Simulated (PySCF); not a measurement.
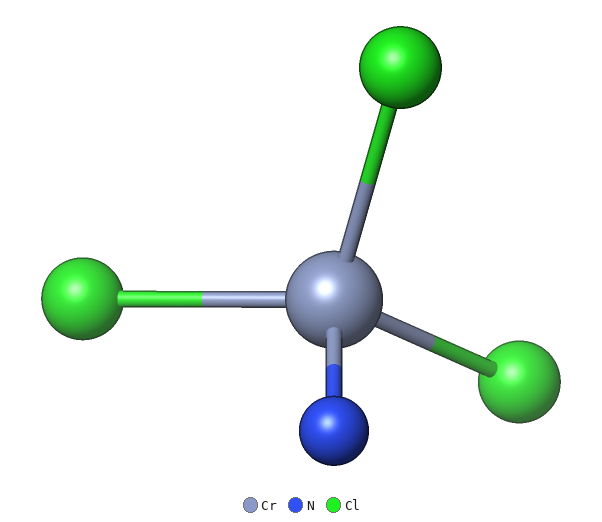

Charge 0, singlet. The computed structure is the end point of a PBE0/def2-SVP optimisation. Method: RKS-based PBE0, Cr def2-SVP, N def2-SVP, Cl def2-SVP; non-relativistic; density fitting (PySCF 2.14.0).

Computed properties:

The species is CrNCl3.
- dipole moment: 0.23 D
- HOMO energy (Kohn–Sham orbital): −9.26 eV
- LUMO energy (Kohn–Sham orbital): −4.95 eV
- HOMO–LUMO gap: 4.31 eV
- mean static polarisability: 64.6 bohr³

The search tried a few shapes and spins; others may lie lower.

Cost: the PySCF run behind this (5 atoms in its input) took 25 s of wall time on 2 threads of AMD EPYC 9R45 (Zen 5). The host was shared, so the time is rough.
